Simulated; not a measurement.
## Single-point calculation of RaB

System: RaB (2 atoms in the cell).
Method: DFT, r2SCAN, plane waves, PAW, no spin polarisation.

The structure was built on a prototype by a generator; it need not be a known phase.

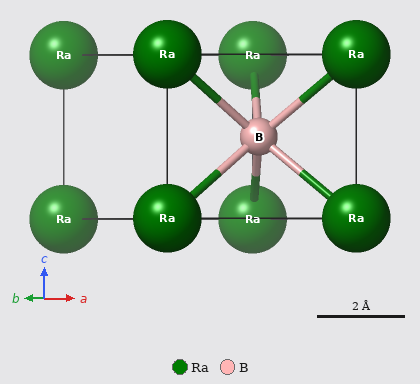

**Figure 1.** The structure (ball-and-stick view of the cell of the calculation, seen at an oblique angle).

Input
```yaml
crystal:
  lattice:
    - [4.385331316931, 2.886748936443e-11, 0.0]
    - [-2.19266565849, 3.797808324459, 0.0]
    - [0.0, 0.0, 3.8003306375]
  atoms:
    - { symbol: Ra, position: [-3.700743415525e-17, 0.0, 0.0] }
    - { symbol: B, position: [0.6666666666667, 0.3333333333333, 0.5] }
basis:
  ecutwfc: 600
  ecutrho_ratio: 5
kpoints:
  mp_grid: { grid: [10, 10, 10], shift: [0.5, 0.5, 0.5] }
hamiltonian:
  xc: r2scan
scf:
  occupations: { method: gaussian, width: 0.05 }
  mixing: { algorithm: anderson, beta: 0.7 }
output:
  forces: true
  stress: true
  write_density: true
  write_potential: true
  elf: true
  volumetric_format: npy
```

Run on 2 threads of Intel Xeon (Sapphire Rapids), 10 GiB of memory available, shared host.

Run as:
```bash
dft run input.yaml --threads 2 --pin off --max-ram 3072MiB --backend cpu --events-out ev --progress --plain --runs-dir out
```

Log
```
Warning: crystal.symmetry: narrowed to the stabiliser of the k-point mesh — unitary ops 12 → 4; excluded 8 operations that carry a point of the 10×10×10 mesh (shift [0.5, 0.5, 0.5]) off the mesh (the run samples exactly the mesh kpoints.mp_grid names, as under crystal.symmetry.detect: false, and its converged state has the mesh's symmetry, not the crystal's; ε∞, the Born charges and the force constants of a linear response (`dielectric:` by the response, `phonons.method: dfpt`) are averaged over those of the crystal's operations that the state keeps within a tolerance, where `mesh_tensors`, `unaveraged_element` or `gamma_mean_max_change_ev_ang2` stands beside them; a row that `dielectric.field_direction` solves alone is averaged likewise, with nothing beside; a Γ-centred mesh of equal divisions is mapped onto itself by every operation and keeps the whole group, as does a half-shifted one under kpoints.further_shifts: images)
Engine: dft, x86_64-unknown-linux-gnu
Pseudopotentials: kind: paw
Pseudopotential: Ra, paw, valence charge 20, recommended cutoff 540 eV (normal), Ra.paw
Pseudopotential: B, paw, valence charge 3, recommended cutoff 500 eV (meta_gga), B.paw
Functional definition: r2SCAN
  parameter k0 = 0.174
  parameter k1 = 0.065
  parameter a1 = 4.9479
  exchange = r2scan_x(k0 = k0, k1 = k1, a1 = a1)
  correlation = r2scan_c
Crystal: 2 atoms, lattice volume = 63.293 Å³
Basis set: ecut = 600 eV, 2121 PW (Γ), exchange–correlation on 160×160×144 points (64 copies of the dense FFT grid, shifted against one another)
Bands: 16, of which v1, the nominal top of the filled ones, is band 12 counted from 1 (11 counted from 0)
Symmetry: 4 space group operations
k-points: 150 of 1000 (time reversal used)
Non-local potential: Ra, projectors of the file, l = 0: 3, l = 1: 3, l = 2: 3, l = 3: 3
Non-local potential: B, projectors of the file, l = 0: 2, l = 1: 2, l = 2: 1
PAW form: soft (Blöchl's): semilocal exchange-correlation on the pseudo side does not see the compensation charge
PAW frozen core: Ra, regenerated for the run's functional (the file was generated under x = pbe(κ = 0.804, μ = 0.2195149727645171), c = pbe(β = 0.06672455060314922))
PAW frozen core: B, regenerated for the run's functional (the file was generated under x = pbe(κ = 0.804, μ = 0.2195149727645171), c = pbe(β = 0.06672455060314922))
PAW one-centre angular grid: Ra, 590 points (default); XC on its mesh's 661 points in the sphere
PAW one-centre angular grid: B, 302 points (default); XC on 160 Gauss nodes
Initial density: superposition of atomic densities (chi_scale 0.1, normalization cell, long waves kept (reshape's long-wave potential 0.00 eV rms))
Initial wavefunctions: pseudopotential atomic-orbital guess
Functional: x = r2scan, c = r2scan; τ floored in thin density (d = 2e-4 eV/Å³)
iter 1 solved again at ethr=1.00e-3 eV; its pass at ethr=3.10e-3 eV (dr2=2.30e-1 eV) is discarded
SCF iter   1: F=—  HF=-15521.259979 eV  |F-HF|=—  |Δ(HF+E_count)|=         —  Δρ=1.53e-2  dr2=2.28e-1  dr2_τ=1.95e-2  ethr=1.00e-3  ⟨swp⟩=1.0  Hψ=19160  notcnv=0
preconditioner: auto → none  [metal: Δε(μ)=0.033 eV  Ē_g=10.876 eV  σ=0.050 eV  W_gap=0.35  n_scr=8 (ndim 8)  ℏωp=15.5 eV  f_vac=0.000  D(μ)=1.48/eV (n_scr^D=8)  sad-step TF]
SCF iter   2: F=—  HF=-15521.349047 eV  |F-HF|=—  |Δ(HF+E_count)|=   8.91e-2  Δρ=8.03e-3  dr2=8.62e-2  dr2_τ=5.76e-4  ethr=9.92e-4  ⟨swp⟩=3.6  Hψ=4200  notcnv=0  κ⁻¹=1.0e0(r=1)
SCF iter   3: F=—  HF=-15521.374734 eV  |F-HF|=—  |Δ(HF+E_count)|=   2.57e-2  Δρ=2.73e-3  dr2=5.96e-3  dr2_τ=2.32e-4  ethr=3.75e-4  ⟨swp⟩=3.1  Hψ=4078  notcnv=0  κ⁻¹=2.8e-2(r=2)
SCF iter   4: F=—  HF=-15521.375477 eV  |F-HF|=—  |Δ(HF+E_count)|=   7.43e-4  Δρ=8.28e-4  dr2=9.45e-4  dr2_τ=3.02e-5  ethr=2.59e-5  ⟨swp⟩=2.0  Hψ=3486  notcnv=0  defer=4  κ⁻¹=2.2e-2(r=3)
SCF iter   5: F=—  HF=-15521.375568 eV  |F-HF|=—  |Δ(HF+E_count)|=   9.06e-5  Δρ=1.83e-4  dr2=1.35e-5  dr2_τ=6.42e-7  ethr=4.11e-6  ⟨swp⟩=2.0  Hψ=3272  notcnv=0  defer=4  κ⁻¹=2.6e-4(r=4)
SCF iter   6: F=—  HF=-15521.375589 eV  |F-HF|=—  |Δ(HF+E_count)|=   2.09e-5  Δρ=4.30e-5  dr2=9.60e-7  dr2_τ=2.91e-8  ethr=5.89e-8  ⟨swp⟩=2.0  Hψ=3378  notcnv=0  defer=4  κ⁻¹=9.8e-6(r=5)
SCF iter   7: F=-15521.375591 eV  HF=-15521.375591 eV  |F-HF|=1.01e-7  |Δ(HF+E_count)|=   1.97e-6  Δρ=1.10e-5  dr2=9.74e-8  dr2_τ=2.04e-9  ethr=4.35e-10  ⟨swp⟩=13.1  Hψ=21914  notcnv=0
SCF 1 converged in 7 iterations: F = -15521.375591 eV  dr2 = 9.74e-8
  Residual-converged pass: ⟨swp⟩=1.1  Hψ=3030  notcnv=0  max |occ|·‖R‖ = 7.1e-9 eV (tolerance 1.0e-8 eV)  dr2=9.74e-8  dr2_τ=2.04e-9  dr2_onsite=3.14e-9  max |Δocc| = 3.0e-10
  greatest PAW one-centre occupation: 0.994 electrons in one spin orbital (limit 2), on the Ra atom at site 0 (counted from 0), in its partial waves of l = 2
```

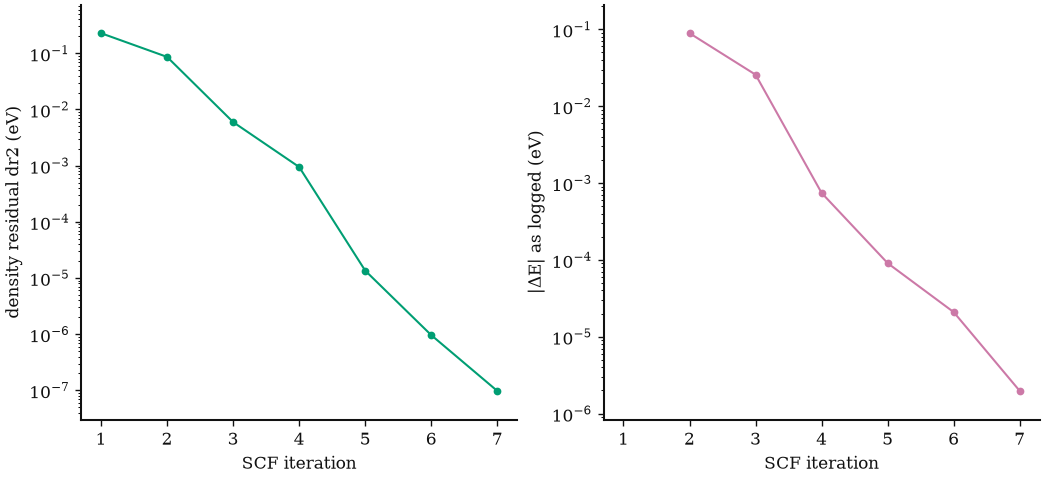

**Figure 2.** Convergence of the self-consistent field: density residual dr2 and size of the energy change against the SCF iteration. The residual falls at every step.

```
SCF converged after 7 iterations
Stability not checked: this state was not tested for a lower state beside it, because the mixer in use, unlike msr1, does not test its closes by its own steps (another_mixer; see scf.mixing.algorithm and scf.lower_state_search)
Free energy (F): -15521.375591 eV
Harris-Foulkes:  -15521.375591 eV  (|F-HF|=1.01e-7)
Internal energy: -15521.373723 eV  (E = F + TS)
E sigma→0 (E₀):  -15521.374657 eV
Entropy (-TS):   -0.001867 eV (-0.934 meV/atom)
Fermi energy:    8.809287 eV
--- Per-component energies (eV) ---
  E_band       = -594.469098
  E_kinetic    = 362.467021
  E_local      = -3170.141941  (includes V_loc(G=0)·N_el)
  E_nonlocal   = 497.258498
  E_hartree    = 1192.440411
  E_xc         = -613.625234
  E_vxc        = -254.391329  (∫ρ·V_xc dr)
  E_paw        = -11529.953655  (= ΣΔE_a)
  E_vpaw       = -429.943718  (= ΣTr[D̂ρ^β])
  E_aug_tail   = 0.000225  (compensation charges beyond the density's cutoff)
  E_vtau       = 15.397899  (kinetic-family band-sum trace: ∫τ·v_τ [+ j·A + Jᵃ·Aᵃ] dr)
  E_ewald      = -2260.176556
  E_core_change = 0.357508  (= ΣΔE_core)
  E_smearing   = -0.001867  (= −TS)
  E_closure    = -0.000000  (closes the sum)
  Σ components = -15521.375591   (vs F -15521.375591, Δ=0.00e0)
--- Forces (eV/Å), atoms counted from 1 ---
  atom   1  Ra     0.01185348    -0.00684361     0.00000000
  atom   2  B     -0.01184889     0.00684096     0.00000000
  max |Σ_I F_I| component: 4.59e-6 eV/Å
--- Stress (GPa, compression-positive) ---
       -0.056668       0.097282       0.000000
        0.097282       0.055664       0.000000
        0.000000       0.000000       0.089940
  P = ⅓ Tr σ = 0.0296 GPa (0.296 kbar)
--- Band table (eV; the first three rows and the last of 150) ---
  k-point 0: bands = ["-56.2098", "-56.1878", "-56.1876", "-56.1705", "-56.1705", "-21.7489", "-2.9818", "-2.9102", "-2.6314", "2.0741", "8.6166", "8.9102", "10.1562", "10.7231", "12.2023", "14.3922"]
  k-point 1: bands = ["-56.2094", "-56.1879", "-56.1876", "-56.1705", "-56.1705", "-21.7299", "-3.0437", "-2.9175", "-2.8721", "2.4286", "8.6949", "8.9613", "9.4364", "11.3873", "12.3885", "13.7128"]
  k-point 2: bands = ["-56.2089", "-56.1880", "-56.1877", "-56.1705", "-56.1705", "-21.6991", "-3.5646", "-2.8646", "-2.8092", "2.9581", "8.3198", "8.9753", "9.0578", "12.0505", "12.9691", "13.0600"]
  k-point 149: bands = ["-56.2080", "-56.1882", "-56.1879", "-56.1704", "-56.1703", "-21.6145", "-4.0007", "-3.4377", "-2.8519", "2.9848", "7.8281", "8.3376", "8.6784", "12.3659", "14.3056", "15.8661"]
```

File rho_z.tsv
```
# z_ang	rho[e/angstrom^3]
# format = dft-planar-average/11
# lattice	4.385331317	0.000000000	0.000000000
# lattice	-2.192665658	3.797808324	0.000000000
# lattice	0.000000000	0.000000000	3.800330638
# sites	2
# site	88	-0.000000000	-0.000000000	0.000000000
# site	5	2.192665658	1.265936108	1.900165319
0.000000	1.039335e0
0.105565	9.519919e-1
0.211129	8.449478e-1
0.316694	7.877365e-1
0.422259	6.449899e-1
0.527824	4.639615e-1
0.633388	3.490240e-1
0.738953	2.798682e-1
0.844518	2.280694e-1
0.950083	1.910423e-1
1.055647	1.665690e-1
1.161212	1.525734e-1
1.266777	1.464938e-1
1.372342	1.456031e-1
1.477906	1.470314e-1
1.583471	1.486104e-1
1.689036	1.492422e-1
1.794601	1.491080e-1
1.900165	1.489201e-1
2.005730	1.491080e-1
2.111295	1.492422e-1
2.216860	1.486104e-1
2.322424	1.470314e-1
2.427989	1.456031e-1
2.533554	1.464938e-1
2.639118	1.525734e-1
2.744683	1.665690e-1
2.850248	1.910423e-1
2.955813	2.280694e-1
3.061377	2.798682e-1
3.166942	3.490240e-1
3.272507	4.639615e-1
3.378072	6.449899e-1
3.483636	7.877365e-1
3.589201	8.449478e-1
3.694766	9.519919e-1
```

File v_z.tsv
```
# z_ang	v_es[eV]	v_tot[eV]
# format = dft-planar-average/11
# xc	r2scan
# density_cutoff_ev	3000
# datasets	Ra=:simpson_from_first_knot:soft:shift=0	B=:simpson_from_first_knot:soft:shift=0
# lattice	4.385331317	0.000000000	0.000000000
# lattice	-2.192665658	3.797808324	0.000000000
# lattice	0.000000000	0.000000000	3.800330638
# sites	2
# site	88	-0.000000000	-0.000000000	0.000000000
# site	5	2.192665658	1.265936108	1.900165319
0.000000	-3.470733e0	-1.573870e1
0.105565	-3.747268e0	-1.582603e1
0.211129	-4.453657e0	-1.618852e1
0.316694	-5.066844e0	-1.640518e1
0.422259	-4.659586e0	-1.547583e1
0.527824	-2.540211e0	-1.281052e1
0.633388	8.035900e-1	-9.027214e0
0.738953	3.867905e0	-5.598099e0
0.844518	5.677656e0	-3.497831e0
0.950083	6.735629e0	-2.196539e0
1.055647	7.614644e0	-1.105606e0
1.161212	8.159239e0	-4.222490e-1
1.266777	8.329805e0	-1.299010e-1
1.372342	8.150945e0	-2.647567e-1
1.477906	7.719523e0	-6.413037e-1
1.583471	7.187083e0	-1.255055e0
1.689036	6.704161e0	-1.798113e0
1.794601	6.375003e0	-2.092689e0
1.900165	6.259998e0	-2.256311e0
2.005730	6.375003e0	-2.092689e0
2.111295	6.704161e0	-1.798113e0
2.216860	7.187083e0	-1.255055e0
2.322424	7.719523e0	-6.413037e-1
2.427989	8.150945e0	-2.647567e-1
2.533554	8.329805e0	-1.299010e-1
2.639118	8.159239e0	-4.222490e-1
2.744683	7.614644e0	-1.105606e0
2.850248	6.735629e0	-2.196539e0
2.955813	5.677656e0	-3.497831e0
3.061377	3.867905e0	-5.598099e0
3.166942	8.035900e-1	-9.027214e0
3.272507	-2.540211e0	-1.281052e1
3.378072	-4.659586e0	-1.547583e1
3.483636	-5.066844e0	-1.640518e1
3.589201	-4.453657e0	-1.618852e1
3.694766	-3.747268e0	-1.582603e1
```

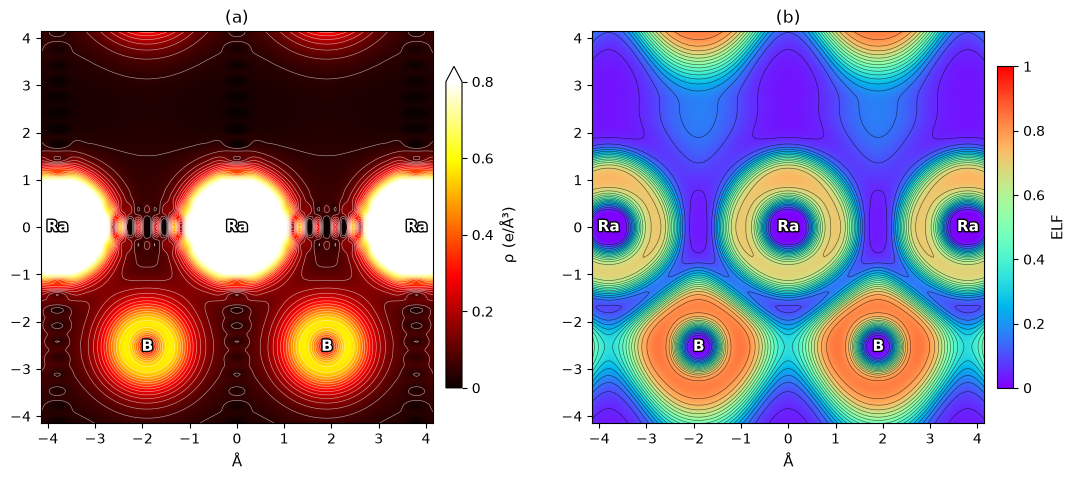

**Figure 3.** (a) valence electron density; (b) electron localisation function on the (110) plane of the conventional cell. Atoms in the plane: Ra and B. Ra–B (3.17 Å): ρ is about 0.15 e/Å³ halfway; the ELF peaks at about 0.80 in the valence shell of B, 0.8 Å from its nucleus, and drops to about 0.15 between the two atoms (no shared pair; the contact is polar). The density dies away to nearly zero in the voids. The strong features right at Ra lie inside the PAW spheres (semicore, d or f shells) and say nothing about bonding. Core electrons are frozen (PAW), so the fields are smoothed inside the atomic spheres.

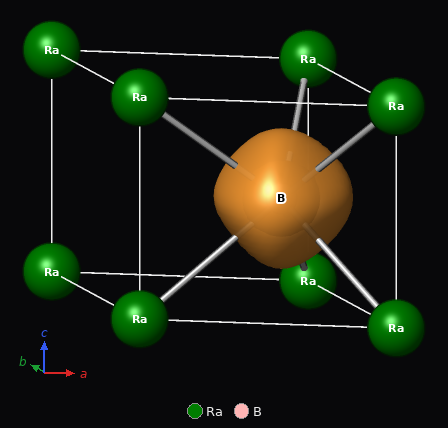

**Figure 4.** Isosurface of the electron localisation function at 0.75 (orange), seen slightly off an axis. Only the valence region is drawn (cores and ρ < 0.01 e/Å³ removed). Sticks mark near contacts. The outline is the cell set on symmetry axes. Profiles from the grid: Ra–B (3.17 Å): the ELF peaks at about 0.80 in the valence shell of B, 0.8 Å from its nucleus, and drops to about 0.15 between the two atoms; a polar contact without a shared pair, in a metal.

Summary

| quantity | value |
| --- | --- |
| outcome | converged |
| space group (tolerance 0.01 Å) | P-6m2 (187) |
| electrons treated | 23 |
| free energy | −15521.3756 eV |
| Fermi energy | 8.809 eV |
| pressure | 0.03 GPa |
| largest force (length of the vector) | 0.014 eV/Å |
| wall time | 19 s (CPU time 37 s) |
| peak memory | 0.95 GiB |

Notes

Settings chosen away from the usual ones: kpoints.mp_grid.shift = [0.5, 0.5, 0.5], scf.mixing.algorithm = "anderson", scf.mixing.beta = 0.7. The program warns: the k-point mesh lowers the symmetry that the run can use. Spin–orbit coupling is left out, which matters for Ra.
